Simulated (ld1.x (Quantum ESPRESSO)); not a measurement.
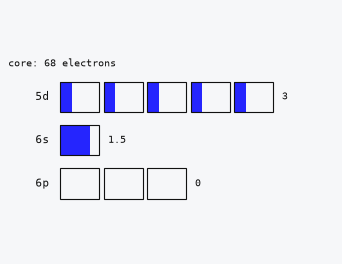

The valence shells of the reference configuration: a box for each of the 2l + 1 orbitals, shaded by the share of the shell that is filled, with the electron count at the right.

## Pseudopotential generation for Ta (part 1 of 2)

System: tantalum (Ta, Z = 73), core [Xe] 4f14, reference valence 5d3 6s1.5 6p0 (an ion of charge +0.5), valence charge 5.
Method: PAW potential, PBEsol, scalar-relativistic, made with ld1.x (Quantum ESPRESSO) 7.5.

The program's output:
```
     Program LD1 v.7.5
     --------------------------- All-electron run ----------------------------

     Ta
     scalar relativistic calculation

     atomic number is 73.00
     dft =PBESOL   lsd =0 sic =0 latt =0  beta=0.20 tr2=1.0E-14
     Exchange-correlation= PBESOL
                           (   1   4  10   8   0   0   0)
     mesh =1273 r(mesh) = 100.43799 a.u. xmin = -7.00 dx = 0.01250
     1 Ry =  13.60569312 eV, c = 137.03599908

     n l     nl                  e(Ry)          e(Ha)          e(eV)
     1 0     1S 1( 2.00)     -4950.1615     -2475.0807    -67350.3782
     2 0     2S 1( 2.00)      -850.7182      -425.3591    -11574.6112
     2 1     2P 1( 6.00)      -745.5874      -372.7937    -10144.2339
     3 0     3S 1( 2.00)      -195.0638       -97.5319     -2653.9789
     3 1     3P 1( 6.00)      -163.8013       -81.9007     -2228.6307
     4 0     4S 1( 2.00)       -39.9488       -19.9744      -543.5307
     4 1     4P 1( 6.00)       -29.6936       -14.8468      -404.0016
     3 2     3D 1(10.00)      -127.3222       -63.6611     -1732.3067
     5 0     5S 1( 2.00)        -5.6217        -2.8109       -76.4872
     5 1     5P 1( 6.00)        -3.1519        -1.5760       -42.8839
     4 2     4D 1(10.00)       -16.5729        -8.2865      -225.4861
     4 3     4F 1(14.00)        -2.0716        -1.0358       -28.1857
     5 2     5D 1( 3.00)        -0.5107        -0.2553        -6.9479
     6 0     6S 1( 1.50)        -0.6232        -0.3116        -8.4796
     6 1     6P 1( 0.00)        -0.2846        -0.1423        -3.8718

     final scf error:  2.9E-15 reached in  31 iterations

     Etot =  -31199.566513 Ry,  -15599.783256 Ha, -424491.727540 eV

     Ekin =   34282.930394 Ry,   17141.465197 Ha,  466443.030301 eV
     Encl =  -77051.264960 Ry,  -38525.632480 Ha,-1048335.865778 eV
     Eh   =   12189.468549 Ry,    6094.734275 Ha,  165846.168415 eV
     Exc  =    -620.700497 Ry,    -310.350248 Ha,   -8445.060478 eV

     normalization and overlap integrals

     s(1S/1S) =  1.000000  <r> =   0.0187  <r2> =    0.0005  r(max) =   0.0116
     s(2S/2S) =  1.000000  <r> =   0.0790  <r2> =    0.0074  r(max) =   0.0670
     s(2P/2P) =  1.000000  <r> =   0.0706  <r2> =    0.0061  r(max) =   0.0549
     s(3S/3S) =  1.000000  <r> =   0.2049  <r2> =    0.0480  r(max) =   0.1891
     s(3P/3P) =  1.000000  <r> =   0.2049  <r2> =    0.0487  r(max) =   0.1868
     s(4S/4S) =  1.000000  <r> =   0.4588  <r2> =    0.2377  r(max) =   0.4315
     s(4P/4P) =  1.000000  <r> =   0.4878  <r2> =    0.2708  r(max) =   0.4480
     s(3D/3D) =  1.000000  <r> =   0.1857  <r2> =    0.0404  r(max) =   0.1510
     s(5S/5S) =  1.000000  <r> =   1.1000  <r2> =    1.3611  r(max) =   0.9847
     s(5P/5P) =  1.000000  <r> =   1.2941  <r2> =    1.9029  r(max) =   1.1298
     s(4D/4D) =  1.000000  <r> =   0.5232  <r2> =    0.3175  r(max) =   0.4593
     s(4F/4F) =  1.000000  <r> =   0.6395  <r2> =    0.5212  r(max) =   0.4424
     s(5D/5D) =  1.000000  <r> =   2.1702  <r2> =    5.7206  r(max) =   1.5833
     s(6S/6S) =  1.000000  <r> =   3.1633  <r2> =   11.3337  r(max) =   2.7102
     s(6P/6P) =  1.000000  <r> =   4.3440  <r2> =   21.6088  r(max) =   3.6130

     ------------------------ End of All-electron run ------------------------

     --------------------- Generating PAW atomic setup --------------------

      Generating local potential from pseudized AE potential:
      Matching radius rcloc =   4.1600

      Local pseudo, rcloc= 4.198 Estimated cut-off energy=     3.61 Ry

      Computing core charge for nlcc:

       r > 1.60 : true rho core
      Core charge pseudized with two Bessel functions
      Integrated core pseudo-charge :  15.77
      Wfc-us  6S rcutus= 3.798  Estimated cut-off energy=     3.47 Ry
      Wfc-us  6S rcutus= 3.798  Estimated cut-off energy=     7.23 Ry
      Wfc-us  6P rcutus= 4.757  Estimated cut-off energy=     3.50 Ry
      Wfc-us  6P rcutus= 4.757  Estimated cut-off energy=     7.01 Ry
      Wfc-us  5D rcutus= 3.798  Estimated cut-off energy=     8.31 Ry
      Wfc-us  5D rcutus= 3.798  Estimated cut-off energy=    14.53 Ry

     Required augmentation: BESSEL   radius:    2.280000
     Suggested rho cutoff for augmentation:  18.71 Ry

     Estimated PAW energy = -625.870346 Ryd

     The PAW screened D coefficients
    -2.21739    -1.76729     0.00000     0.00000     0.00000     0.00000
    -1.76729    -1.36908     0.00000     0.00000     0.00000     0.00000
     0.00000     0.00000    -0.37870    -0.53935     0.00000     0.00000
     0.00000     0.00000    -0.53935    -0.81034     0.00000     0.00000
     0.00000     0.00000     0.00000     0.00000    -1.15412    -1.31865
     0.00000     0.00000     0.00000     0.00000    -1.31865    -2.72586

     The PAW descreened D coefficients (US)
    -0.04106    -0.29772     0.00000     0.00000     0.00000     0.00000
    -0.29772    -0.34467     0.00000     0.00000     0.00000     0.00000
     0.00000     0.00000     0.26855     0.23647     0.00000     0.00000
     0.00000     0.00000     0.23647     0.19772     0.00000     0.00000
     0.00000     0.00000     0.00000     0.00000    -3.34954    -1.61055
     0.00000     0.00000     0.00000     0.00000    -1.61055    -1.49090

     ------------------- End of pseudopotential generation -------------------

     --------------------------- All-electron run ----------------------------

     Ta
     scalar relativistic calculation

     atomic number is 73.00
     dft = SLA  PW   PSX  PSC   lsd =0 sic =0 latt =0  beta=0.20 tr2=1.0E-14
     Exchange-correlation=  SLA  PW   PSX  PSC
                           (   1   4  10   8   0   0   0)
     mesh =1273 r(mesh) = 100.43799 a.u. xmin = -7.00 dx = 0.01250
     1 Ry =  13.60569312 eV, c = 137.03599908

     n l     nl                  e(Ry)          e(Ha)          e(eV)
     1 0     1S 1( 2.00)     -4950.1615     -2475.0807    -67350.3782
     2 0     2S 1( 2.00)      -850.7182      -425.3591    -11574.6112
     2 1     2P 1( 6.00)      -745.5874      -372.7937    -10144.2339
     3 0     3S 1( 2.00)      -195.0638       -97.5319     -2653.9789
     3 1     3P 1( 6.00)      -163.8013       -81.9007     -2228.6307
     4 0     4S 1( 2.00)       -39.9488       -19.9744      -543.5307
     4 1     4P 1( 6.00)       -29.6936       -14.8468      -404.0016
     3 2     3D 1(10.00)      -127.3222       -63.6611     -1732.3067
     5 0     5S 1( 2.00)        -5.6217        -2.8109       -76.4872
     5 1     5P 1( 6.00)        -3.1519        -1.5760       -42.8839
     4 2     4D 1(10.00)       -16.5729        -8.2865      -225.4861
     4 3     4F 1(14.00)        -2.0716        -1.0358       -28.1857
     5 2     5D 1( 3.00)        -0.5107        -0.2553        -6.9479
     6 0     6S 1( 1.50)        -0.6232        -0.3116        -8.4796
     6 1     6P 1( 0.00)        -0.2846        -0.1423        -3.8718

     final scf error:  2.9E-15 reached in  31 iterations

     Etot =  -31199.566513 Ry,  -15599.783256 Ha, -424491.727540 eV

     Ekin =   34282.930394 Ry,   17141.465197 Ha,  466443.030301 eV
     Encl =  -77051.264960 Ry,  -38525.632480 Ha,-1048335.865778 eV
     Eh   =   12189.468549 Ry,    6094.734275 Ha,  165846.168415 eV
     Exc  =    -620.700497 Ry,    -310.350248 Ha,   -8445.060478 eV

     normalization and overlap integrals

     s(1S/1S) =  1.000000  <r> =   0.0187  <r2> =    0.0005  r(max) =   0.0116
     s(2S/2S) =  1.000000  <r> =   0.0790  <r2> =    0.0074  r(max) =   0.0670
     s(2P/2P) =  1.000000  <r> =   0.0706  <r2> =    0.0061  r(max) =   0.0549
     s(3S/3S) =  1.000000  <r> =   0.2049  <r2> =    0.0480  r(max) =   0.1891
     s(3P/3P) =  1.000000  <r> =   0.2049  <r2> =    0.0487  r(max) =   0.1868
     s(4S/4S) =  1.000000  <r> =   0.4588  <r2> =    0.2377  r(max) =   0.4315
     s(4P/4P) =  1.000000  <r> =   0.4878  <r2> =    0.2708  r(max) =   0.4480
     s(3D/3D) =  1.000000  <r> =   0.1857  <r2> =    0.0404  r(max) =   0.1510
     s(5S/5S) =  1.000000  <r> =   1.1000  <r2> =    1.3611  r(max) =   0.9847
     s(5P/5P) =  1.000000  <r> =   1.2941  <r2> =    1.9029  r(max) =   1.1298
     s(4D/4D) =  1.000000  <r> =   0.5232  <r2> =    0.3175  r(max) =   0.4593
     s(4F/4F) =  1.000000  <r> =   0.6395  <r2> =    0.5212  r(max) =   0.4424
     s(5D/5D) =  1.000000  <r> =   2.1702  <r2> =    5.7206  r(max) =   1.5833
     s(6S/6S) =  1.000000  <r> =   3.1633  <r2> =   11.3337  r(max) =   2.7102
     s(6P/6P) =  1.000000  <r> =   4.3440  <r2> =   21.6088  r(max) =   3.6130

     ------------------------ End of All-electron run ------------------------

     Computing logarithmic derivative in   5.22424
     Computing logarithmic derivative in   5.22424
     Computing the partial wave expansion
     R is outside the sphere for l=    0 j= 0.00
     R is outside the sphere for l=    0 j= 0.00
     R is outside the sphere for l=    1 j= 0.00
     R is outside the sphere for l=    1 j= 0.00
     R is outside the sphere for l=    2 j= 0.00
     R is outside the sphere for l=    2 j= 0.00

     ---------------------- Testing the pseudopotential ----------------------

     Ta
     scalar relativistic calculation

     atomic number is 73.00   valence charge is  5.00
     dft = SLA  PW   PSX  PSC   lsd =0 sic =0 latt =0  beta=0.20 tr2=1.0E-14
     mesh =1273 r(mesh) = 100.43799 xmin = -7.00 dx = 0.01250

     n l     nl             e AE (Ry)        e PS (Ry)    De AE-PS (Ry)
     3 2     5D   1( 3.00)       -0.51066       -0.51066       -0.00000
     1 0     6S   1( 1.50)       -0.62324       -0.62324        0.00000
     2 1     6P   1( 0.00)       -0.28457       -0.28457        0.00000

     eps = 1.5E-17  iter =  3

     Etot =  -31199.566513 Ry,  -15599.783256 Ha, -424491.727540 eV
     Etotps =  -625.870346 Ry,    -312.935173 Ha,   -8515.399858 eV

     Ekin =      29.920489 Ry,      14.960244 Ha,     407.088988 eV
     Encl =     -42.455850 Ry,     -21.227925 Ha,    -577.641272 eV
     Ehrt =       7.365513 Ry,       3.682756 Ha,     100.212904 eV
     Ecxc =    -620.700497 Ry,    -310.350248 Ha,   -8445.060478 eV
     (Ecc =     -25.911158 Ry,     -12.955579 Ha,    -352.539267 eV)

     ---------------------- End of pseudopotential test ----------------------
```

Output of the test run (extracts):
```
     ---------------------- Testing the pseudopotential ----------------------

     Ta
     scalar relativistic calculation

     atomic number is 73.00   valence charge is  5.00
     dft =SLA  PW   PSX  PSC   lsd =0 sic =0 latt =0  beta=0.20 tr2=1.0E-14
     mesh =1273 r(mesh) = 100.43799 xmin = -7.00 dx = 0.01250

     n l     nl             e AE (Ry)        e PS (Ry)    De AE-PS (Ry)
     3 2     5D   1( 3.00)       -0.51066       -0.51066       -0.00000
     1 0     6S   1( 1.50)       -0.62324       -0.62324        0.00000
     2 1     6P   1( 0.00)       -0.28457       -0.28457        0.00000

     eps = 2.3E-16  iter =  3

     Etot =  -31199.566513 Ry,  -15599.783256 Ha, -424491.727540 eV
     Etotps =  -625.870346 Ry,    -312.935173 Ha,   -8515.399858 eV

     Ekin =      29.920489 Ry,      14.960244 Ha,     407.088988 eV
     Encl =     -42.455850 Ry,     -21.227925 Ha,    -577.641272 eV
     Ehrt =       7.365513 Ry,       3.682756 Ha,     100.212904 eV
     Ecxc =    -620.700497 Ry,    -310.350248 Ha,   -8445.060478 eV
     (Ecc =     -25.911158 Ry,     -12.955579 Ha,    -352.539267 eV)

     ---------------------- End of pseudopotential test ----------------------

     ---------------------- Testing the pseudopotential ----------------------

     Ta
     scalar relativistic calculation

     atomic number is 73.00   valence charge is  5.00
     dft =SLA  PW   PSX  PSC   lsd =0 sic =0 latt =0  beta=0.20 tr2=1.0E-14
     mesh =1273 r(mesh) = 100.43799 xmin = -7.00 dx = 0.01250

     n l     nl             e AE (Ry)        e PS (Ry)    De AE-PS (Ry)
     3 2     5D   1( 3.00)       -0.26609       -0.26615        0.00006
     1 0     6S   1( 2.00)       -0.40207       -0.40201       -0.00006
     2 1     6P   1( 0.00)       -0.10022       -0.10010       -0.00013

     eps = 5.2E-15  iter = 16

     Etot =  -31199.822142 Ry,  -15599.911071 Ha, -424495.205551 eV
     Etotps =  -626.126062 Ry,    -313.063031 Ha,   -8518.879055 eV
     dEtot_ae =      -0.255629 Ry
     dEtot_ps =      -0.255716 Ry,   Delta E=       0.000087 Ry

     Ekin =      30.087692 Ry,      15.043846 Ha,     409.363904 eV
     Encl =     -43.895121 Ry,     -21.947560 Ha,    -597.223542 eV
     Ehrt =       8.547028 Ry,       4.273514 Ha,     116.288246 eV
     Ecxc =    -620.865662 Ry,    -310.432831 Ha,   -8447.307662 eV
     (Ecc =     -25.911158 Ry,     -12.955579 Ha,    -352.539267 eV)

     ---------------------- End of pseudopotential test ----------------------

     ---------------------- Testing the pseudopotential ----------------------

     Ta
     scalar relativistic calculation

     atomic number is 73.00   valence charge is  5.00
     dft =SLA  PW   PSX  PSC   lsd =0 sic =0 latt =0  beta=0.20 tr2=1.0E-14
     mesh =1273 r(mesh) = 100.43799 xmin = -7.00 dx = 0.01250

     n l     nl             e AE (Ry)        e PS (Ry)    De AE-PS (Ry)
     3 2     5D   1( 3.00)       -0.77413       -0.77455        0.00043
     1 0     6S   1( 1.00)       -0.85692       -0.85710        0.00018
     2 1     6P   1( 0.00)       -0.48399       -0.48415        0.00016

     eps = 9.5E-15  iter =  9

     Etot =  -31199.197040 Ry,  -15599.598520 Ha, -424486.700614 eV
     Etotps =  -625.500717 Ry,    -312.750358 Ha,   -8510.370803 eV
     dEtot_ae =       0.369472 Ry
     dEtot_ps =       0.369629 Ry,   Delta E=      -0.000156 Ry

     Ekin =      29.491472 Ry,      14.745736 Ha,     401.251914 eV
     Encl =     -40.694785 Ry,     -20.347392 Ha,    -553.680752 eV
     Ehrt =       6.219051 Ry,       3.109526 Ha,      84.614501 eV
     Ecxc =    -620.516455 Ry,    -310.258228 Ha,   -8442.556466 eV
     (Ecc =     -25.911158 Ry,     -12.955579 Ha,    -352.539267 eV)

     ---------------------- End of pseudopotential test ----------------------

     ---------------------- Testing the pseudopotential ----------------------

     Ta
     scalar relativistic calculation

     atomic number is 73.00   valence charge is  5.00
     dft =SLA  PW   PSX  PSC   lsd =0 sic =0 latt =0  beta=0.20 tr2=1.0E-14
     mesh =1273 r(mesh) = 100.43799 xmin = -7.00 dx = 0.01250

     n l     nl             e AE (Ry)        e PS (Ry)    De AE-PS (Ry)
     3 2     5D   1( 3.00)       -1.34681       -1.34681        0.00000
     1 0     6S   1( 0.00)       -1.35026       -1.35026        0.00000
     2 1     6P   1( 0.00)       -0.91157       -0.91157        0.00000

     eps = 4.2E-31  iter =  3

     Etot =  -31198.096293 Ry,  -15599.048146 Ha, -424471.724179 eV
     Etotps =  -620.439553 Ry,    -310.219776 Ha,   -8441.510156 eV
     dEtot_ae =       1.470220 Ry
     dEtot_ps =       5.430793 Ry,   Delta E=      -3.960573 Ry

     Ekin =      -4.040423 Ry,      -2.020211 Ha,     -54.972755 eV
     Encl =       0.000000 Ry,       0.000000 Ha,       0.000000 eV
     Ehrt =       0.000000 Ry,       0.000000 Ha,       0.000000 eV
     Ecxc =    -616.399130 Ry,    -308.199565 Ha,   -8386.537401 eV
     (Ecc =     -25.911158 Ry,     -12.955579 Ha,    -352.539267 eV)

     ---------------------- End of pseudopotential test ----------------------

     ---------------------- Testing the pseudopotential ----------------------

     Ta
     scalar relativistic calculation

     atomic number is 73.00   valence charge is  5.00
     dft =SLA  PW   PSX  PSC   lsd =0 sic =0 latt =0  beta=0.20 tr2=1.0E-14
     mesh =1273 r(mesh) = 100.43799 xmin = -7.00 dx = 0.01250

     n l     nl             e AE (Ry)        e PS (Ry)    De AE-PS (Ry)
     3 2     5D   1( 3.00)       -0.44727       -0.44960        0.00233
     1 0     6S   1( 0.00)       -0.53295       -0.53369        0.00073
     2 1     6P   1( 2.00)       -0.19886       -0.19884       -0.00002

     eps = 5.2E-15  iter = 13

     Etot =  -31199.185332 Ry,  -15599.592666 Ha, -424486.541319 eV
     Etotps =  -625.488726 Ry,    -312.744363 Ha,   -8510.207658 eV
     dEtot_ae =       0.381180 Ry
     dEtot_ps =       0.381620 Ry,   Delta E=      -0.000439 Ry

     Ekin =      28.892305 Ry,      14.446153 Ha,     393.099837 eV
     Encl =     -41.442904 Ry,     -20.721452 Ha,    -563.859429 eV
     Ehrt =       7.703335 Ry,       3.851667 Ha,     104.809210 eV
     Ecxc =    -620.641462 Ry,    -310.320731 Ha,   -8444.257277 eV
     (Ecc =     -25.911158 Ry,     -12.955579 Ha,    -352.539267 eV)

     ---------------------- End of pseudopotential test ----------------------
```

(Continued in part 2.) Outcome of the run: generated, but the overlap operator is not positive, so unusable.

The calculation behind this took 2 s on one thread (processor not recorded).
